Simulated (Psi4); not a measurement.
Field calculation, with input and output: C3HO

The run: field calculation of C3HO, multiplicity 2, SMILES [C]#CC=O. Method and program: CASSCF/def2-SV(P), ROHF, sfX2C, in an applied electric field (Psi4 1.11).

The run did not end well. The geometry comes from this level: GFN2-xTB.

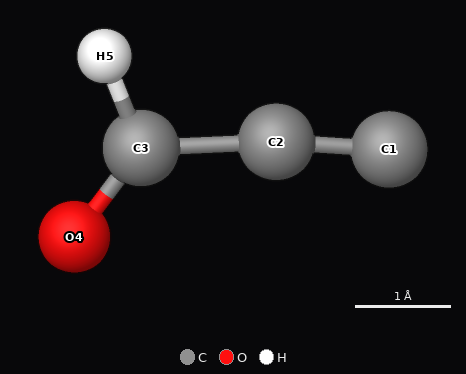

*The structure (ball-and-stick view, seen at a tilt; atoms are numbered from 1 in the order of the input).*

**Input (input.inp)**
```
memory 1600 MB

molecule mol {
  0 2
  C      0.611360    -1.277770     1.466310
  C      0.305480    -0.490630     0.608040
  C     -0.201080     0.357310    -0.429660
  O     -1.240360     0.243230    -1.001700
  H      0.524600     1.167860    -0.642990
  units angstrom
  symmetry c1
  no_reorient
  no_com
}

set reference rohf
set scf_type df
set restricted_docc [10]
set mcscf_type df
set mcscf_algorithm ts
set mcscf_maxiter 5
set active [6]
set nat_orbs true
set perturb_h true
set perturb_with dipole
set perturb_dipole [0.0, 0.0, 0.02]
set relativistic x2c

energy("casscf/def2-SV(P)")
```

Command:
```bash
psi4 -i input.inp -o input.out -n 1
```

**The program's output**
```
Psi4 1.11 release

Relativistic analytic gradients are not implemented yet, re-routing to finite differences.

   => Loading Basis Set <=

    Name: DEF2-SV(P)
    Role: ORBITAL
    Keyword: BASIS

         ---------------------------------------------------------
                                   SCF
                             ROHF Reference
                        1 Threads,   1525 MiB Core
         ---------------------------------------------------------

  ==> Geometry <==

    Molecular point group: c1
    Full point group: C1

    Geometry (in Angstrom), charge = 0, multiplicity = 2:

       Center              X                  Y                   Z               Mass
    ------------   -----------------  -----------------  -----------------  -----------------
         C            0.611360000000    -1.277770000000     1.466310000000    12.000000000000
         C            0.305480000000    -0.490630000000     0.608040000000    12.000000000000
         C           -0.201080000000     0.357310000000    -0.429660000000    12.000000000000
         O           -1.240360000000     0.243230000000    -1.001700000000    15.994914619570
         H            0.524600000000     1.167860000000    -0.642990000000     1.007825032230

  Running in c1 symmetry.

  Rotational constants: A =      1.35174  B =      0.17980  C =      0.15869 [cm^-1]
  Rotational constants: A =  40524.28470  B =   5390.30417  C =   4757.49066 [MHz]
  Nuclear repulsion =   83.368874687415925

  Charge       = 0
  Multiplicity = 2
  Electrons    = 27
  Nalpha       = 14
  Nbeta        = 13

  ==> Algorithm <==

  SCF Algorithm Type is DF.
  DIIS enabled.
  MOM disabled.
  Fractional occupation disabled.
  Guess Type is SAD.
  Energy threshold   = 1.00e-08
  Density threshold  = 1.00e-08
  Integral threshold = 1.00e-12

  ==> Primary Basis <==

  Basis Set: DEF2-SV(P)
    Blend: DEF2-SV(P)
    Number of shells: 26
    Number of basis functions: 58
    Number of Cartesian functions: 62
    Spherical Harmonics?: true
    Max angular momentum: 2

   => Loading Basis Set <=

    Name: (DEF2-SV(P) AUX)
    Role: JKFIT
    Keyword: DF_BASIS_SCF

   => Loading Basis Set <=

    Name: (DEF2-SV(P) AUX)
    Role: DECON
    Keyword: BASIS_RELATIVISTIC

  ==> Integral Setup <==

  DFHelper Memory: AOs need 0.009 GiB; user supplied 1.118 GiB.
  SCF_SUBTYPE=INCORE selected. In-core MEM_DF algorithm will be used.
  Using in-core AOs.

  ==> MemDFJK: Density-Fitted J/K Matrices <==

    J tasked:                   Yes
    K tasked:                   Yes
    wK tasked:                   No
    Memory [MiB]:              1144
    Algorithm:                 Core
    Schwarz Cutoff:           1E-12
    Mask sparsity (%):       0.8323
    Fitting Condition:        1E-10

   => Auxiliary Basis Set <=

  Basis Set: (DEF2-SV(P) AUX)
    Blend: DEF2-UNIVERSAL-JKFIT
    Number of shells: 106
    Number of basis functions: 320
    Number of Cartesian functions: 380
    Spherical Harmonics?: true
    Max angular momentum: 4

 OEINTS: Using relativistic (X2C) overlap, kinetic, and potential integrals.
  Perturbing V by 0.020000 mu(z).

  perturb_with = DIPOLE         ------------------------------------------------------------
         Spin-Free X2C Integrals at the One-Electron Level (SFX2C-1e)
         ------------------------------------------------------------

  ==> X2C Options <==

    Computational Basis: DEF2-SV(P)
    X2C Basis: (DEF2-SV(P) AUX)
    The X2C Hamiltonian will be computed in the X2C Basis

    Perturbing V by 0.020000 mu(z).

    Comparing only 58 out of 100 elements of H_Dirac

    The 1-norm of |H_X2C - H_Dirac| is: 23.278551382907

    WARNING: The X2C and Dirac Hamiltonians have substatially different eigenvalues!
             This is probably caused by the recontraction of the basis set.

  Minimum eigenvalue in the overlap matrix is 1.3810019328E-03.
  Reciprocal condition number of the overlap matrix is 3.0450423250E-04.
    Using symmetric orthogonalization.

  ==> Pre-Iterations <==

  SCF Guess: Superposition of Atomic Densities via on-the-fly atomic UHF (no occupation information).

   -------------------------
    Irrep   Nso     Nmo
   -------------------------
     A         58      58
   -------------------------
    Total      58      58
   -------------------------

  ==> Iterations <==

                           Total Energy        Delta E     RMS |[F,P]|

   @DF-ROHF iter SAD:  -187.75069523567862   -1.87751e+02   0.00000e+00
   @DF-ROHF iter   1:  -188.61821413471455   -8.67519e-01   5.54691e-03 DIIS
   @DF-ROHF iter   2:  -188.57786518718586    4.03489e-02   7.00962e-03 DIIS
   @DF-ROHF iter   3:  -188.69683812747564   -1.18973e-01   3.57825e-03 DIIS
   @DF-ROHF iter   4:  -188.72979732362586   -3.29592e-02   6.11299e-04 DIIS
   @DF-ROHF iter   5:  -188.73211161868937   -2.31430e-03   2.66427e-04 DIIS
   @DF-ROHF iter   6:  -188.73377506383895   -1.66345e-03   3.86598e-04 DIIS
   @DF-ROHF iter   7:  -188.73510808166270   -1.33302e-03   4.96988e-04 DIIS
   @DF-ROHF iter   8:  -188.73277972536988    2.32836e-03   1.93865e-04 DIIS
   @DF-ROHF iter   9:  -188.73338839675540   -6.08671e-04   2.24273e-04 DIIS
   @DF-ROHF iter  10:  -188.73140540203650    1.98299e-03   1.63870e-04 DIIS
   @DF-ROHF iter  11:  -188.73022168675476    1.18372e-03   1.58077e-04 DIIS
   @DF-ROHF iter  12:  -188.73018960309702    3.20837e-05   8.94770e-05 DIIS
   @DF-ROHF iter  13:  -188.73025362477478   -6.40217e-05   4.68308e-05 DIIS
   @DF-ROHF iter  14:  -188.73030035841697   -4.67336e-05   4.64582e-05 DIIS
   @DF-ROHF iter  15:  -188.73029214202955    8.21639e-06   4.36437e-05 DIIS
   @DF-ROHF iter  16:  -188.73020591001392    8.62320e-05   3.83068e-05 DIIS
   @DF-ROHF iter  17:  -188.73013753173149    6.83783e-05   2.27132e-05 DIIS
   @DF-ROHF iter  18:  -188.73013992286326   -2.39113e-06   1.24112e-05 DIIS
   @DF-ROHF iter  19:  -188.73014031836345   -3.95500e-07   5.07611e-06 DIIS
   @DF-ROHF iter  20:  -188.73014004368991    2.74674e-07   3.55205e-06 DIIS
   @DF-ROHF iter  21:  -188.73014005449431   -1.08044e-08   1.10508e-06 DIIS
   @DF-ROHF iter  22:  -188.73014006558827   -1.10940e-08   8.74143e-07 DIIS
   @DF-ROHF iter  23:  -188.73014006480963    7.78641e-10   6.55613e-07 DIIS
   @DF-ROHF iter  24:  -188.73014006462176    1.87867e-10   4.42441e-07 DIIS
   @DF-ROHF iter  25:  -188.73014006482157   -1.99805e-10   4.98652e-07 DIIS
   @DF-ROHF iter  26:  -188.73014006457475    2.46814e-10   3.85651e-07 DIIS
   @DF-ROHF iter  27:  -188.73014006475154   -1.76783e-10   4.53949e-07 DIIS
   @DF-ROHF iter  28:  -188.73014006480315   -5.16138e-11   4.22096e-07 DIIS
   @DF-ROHF iter  29:  -188.73014006485647   -5.33191e-11   4.04811e-07 DIIS
   @DF-ROHF iter  30:  -188.73014006509595   -2.39481e-10   4.09058e-07 DIIS
   @DF-ROHF iter  31:  -188.73014006395812    1.13783e-09   3.24244e-07 DIIS
   @DF-ROHF iter  32:  -188.73014006344596    5.12159e-10   4.36597e-08 DIIS
   @DF-ROHF iter  33:  -188.73014006344357    2.38742e-12   1.27368e-08 DIIS
   @DF-ROHF iter  34:  -188.73014006344624   -2.67164e-12   7.98196e-09 DIIS
  Energy and wave function converged.

  ==> Post-Iterations <==

    Orbital Energies [Eh]
    ---------------------

    Doubly Occupied:

       1A    -20.699301     2A    -11.436309     3A    -11.309163
       4A    -11.274599     5A     -1.492319     6A     -1.084449
       7A     -0.940747     8A     -0.771302     9A     -0.747570
      10A     -0.649391    11A     -0.459248    12A     -0.447515
      13A     -0.445031

    Singly Occupied:

      14A     -0.345489

    Virtual:

      15A      0.037147    16A      0.163170    17A      0.189228
      18A      0.265107    19A      0.343874    20A      0.387237
      21A      0.457206    22A      0.535790    23A      0.588492
      24A      0.612926    25A      0.651350    26A      0.702848
      27A      0.786601    28A      0.821798    29A      0.839992
      30A      0.852127    31A      0.907781    32A      0.925867
      33A      1.103459    34A      1.124435    35A      1.251813
      36A      1.277969    37A      1.373514    38A      1.580777
      39A      1.608978    40A      1.720535    41A      1.765835
      42A      1.859961    43A      1.868030    44A      2.111570
      45A      2.118789    46A      2.221247    47A      2.235203
      48A      2.283902    49A      2.489808    50A      2.672916
      51A      2.863005    52A      2.947590    53A      3.043197
      54A      3.120269    55A      3.438257    56A      3.485437
      57A      3.796666    58A      3.963239

    Final Occupation by Irrep:
              A
    DOCC [    13 ]
    SOCC [     1 ]
    NA   [    14 ]
    NB   [    13 ]

  @DF-ROHF Final Energy:  -188.73014006344624

   => Energetics <=

    Nuclear Repulsion Energy =             83.3688746874159250
    One-Electron Energy =                -420.1472527886508601
    Two-Electron Energy =                 148.0482380377886784
    Total Energy =                       -188.7301400634462425

Computation Completed

Properties will be evaluated at   0.000000,   0.000000,   0.000000 [a0]

Properties computed using the SCF density matrix

 Multipole Moments:

 ------------------------------------------------------------------------------------
     Multipole            Electronic (a.u.)      Nuclear  (a.u.)        Total (a.u.)
 ------------------------------------------------------------------------------------

 L = 1.  Multiply by 2.5417464519 to convert [e a0] to [Debye]
 Dipole X            :          9.6607835           -9.6446330            0.0161505
 Dipole Y            :         11.4908249          -10.1154016            1.3754233
 Dipole Z            :         -3.6950546            2.2894977           -1.4055569
 Magnitude           :                                                    1.9666317

 ------------------------------------------------------------------------------------

	total time  =          1 seconds =       0.02 minutes
  Constructing Basis Sets for MCSCF...

   => Loading Basis Set <=

    Name: (DEF2-SV(P) AUX)
    Role: JKFIT
    Keyword: DF_BASIS_SCF

         ---------------------------------------------------------
                Multi-Configurational Self-Consistent Field
                            (a 'D E T C I' module)

         ---------------------------------------------------------

Warning: iopen=0,opentype!=closed. Making iopen=1

   ==> Parameters <==

    EX LEVEL       =        7      H0 BLOCKSIZE  =     1000
    VAL EX LEVEL   =        0      H0 GUESS SIZE =     1000
    H0COUPLINGSIZE =        0      H0 COUPLING   =       NO
    MAXITER        =       12      NUM PRINT     =       20
    NUM ROOTS      =        1      ICORE         =        1
    PRINT LVL      =        1      FCI           =      YES
    R CONV         = 1.00e-07      MIXED         =      YES
    E CONV         = 1.00e-06      MIXED4        =      YES
    R4S            =       NO      REPL OTF      =       NO
    DIAG METHOD    =      SEM      FOLLOW ROOT   =        0
    PRECONDITIONER = DAVIDSON      UPDATE        = DAVIDSON
    S              =   0.5000      Ms0           =       NO
    GUESS VECTOR   =  H0BLOCK      OPENTYPE      = HIGHSPIN
    COLLAPSE SIZE  =        1      HD AVG        = EVANGELISTI
    MAX NUM VECS   =       13      REF SYM       =     AUTO
    IOPEN        =      YES

    EX ALLOW       =  1  1  1  1  1  1  1
    STATE AVERAGE  =  0(1.00)

   ==> CI Orbital and Space information <==

   ------------------------------------
               Space    Total     A
   ------------------------------------
                 Nso       58    58
                 Nmo       58    58
               Ndocc       13    13
               Nsocc        1     1
   ------------------------------------
               MCSCF Spaces
   ------------------------------------
         Frozen DOCC        0     0
     Restricted DOCC       10    10
              Active        6     6
     Restricted UOCC       42    42
         Frozen UOCC        0     0
   ------------------------------------

   ==> Setting up CI strings <==

    There are 15 alpha and 20 beta strings
    The CI space requires 300 (3.00E+02) determinants and 1 blocks

   ==> Setting up DF-MCSCF integrals <==

  DFHelper Memory: AOs need 0.009 GiB; user supplied 1.192 GiB.
  SCF_SUBTYPE=INCORE selected. In-core MEM_DF algorithm will be used.
  Using in-core AOs.

  ==> MemDFJK: Density-Fitted J/K Matrices <==

    J tasked:                   Yes
    K tasked:                   Yes
    wK tasked:                   No
    Memory [MiB]:              1220
    Algorithm:                 Core
    Schwarz Cutoff:           1E-12
    Mask sparsity (%):       0.8323
    Fitting Condition:        1E-10

   => Auxiliary Basis Set <=

  Basis Set: (DEF2-SV(P) AUX)
    Blend: DEF2-UNIVERSAL-JKFIT
    Number of shells: 106
    Number of basis functions: 320
    Number of Cartesian functions: 380
    Spherical Harmonics?: true
    Max angular momentum: 4

  DFHelper Memory: AOs need 0.009 GiB; user supplied 1.192 GiB.
  SCF_SUBTYPE=INCORE selected. In-core MEM_DF algorithm will be used.
  Using in-core AOs.

   ==> Starting DF-MCSCF iterations <==

           Iter         Total Energy       Delta E   Orb RMS    CI RMS  NCI NORB
   @DF-MCSCF  1:   -188.796458143019   -6.6318e-02  6.36e-03  3.04e-13    1    1  Initial CI
   @DF-MCSCF  2:   -188.819411171087   -2.2953e-02  3.85e-03  0.00e+00   12    1  TS
   @DF-MCSCF  3:   -188.823886528556   -4.4754e-03  2.16e-03  0.00e+00   12    1  TS
   @DF-MCSCF  4:   -188.826194780049   -2.3083e-03  4.00e-03  0.00e+00   12    1  TS, DIIS
   @DF-MCSCF  5:   -188.832256119363   -6.0613e-03  8.75e-03  0.00e+00   12    1  TS, DIIS
   @DF-MCSCF Final Energy: -188.832256119363137

psi4.driver.p4util.exceptions.PsiException: MCSCF: Iterations did not converge!

Printing out the relevant lines from the Psithon --> Python processed input file:
    core.set_global_option("NAT_ORBS", "true")
    core.set_global_option("PERTURB_H", "true")
    core.set_global_option("PERTURB_WITH", "dipole")
    core.set_global_option("PERTURB_DIPOLE", [0.0, 0.0, 0.02])
    core.set_global_option("RELATIVISTIC", "x2c")
--> energy("casscf/def2-SV(P)")

!--------------------------------------!
!                                      !
!  MCSCF: Iterations did not converge! !
!                                      !
!--------------------------------------!

    Psi4 run time: 0:00:01.94
```

**Outcome**

| quantity | value |
| --- | --- |
| outcome | not converged |
| hardware | 1 thread of Intel Xeon (Sapphire Rapids), 16 GiB of memory available, shared host |
| wall time | 3.3 s |
| peak memory | 0.18 GiB |

Some settings of this run were drawn to be unusual or wrong (mcscf_maxiter set to 5 (from 40)). The run did not converge: “MCSCF: Iterations did not converge!” Its last values are not results. The record of the run, not the program, notes: active space taken by orbital order; may be a local solution.
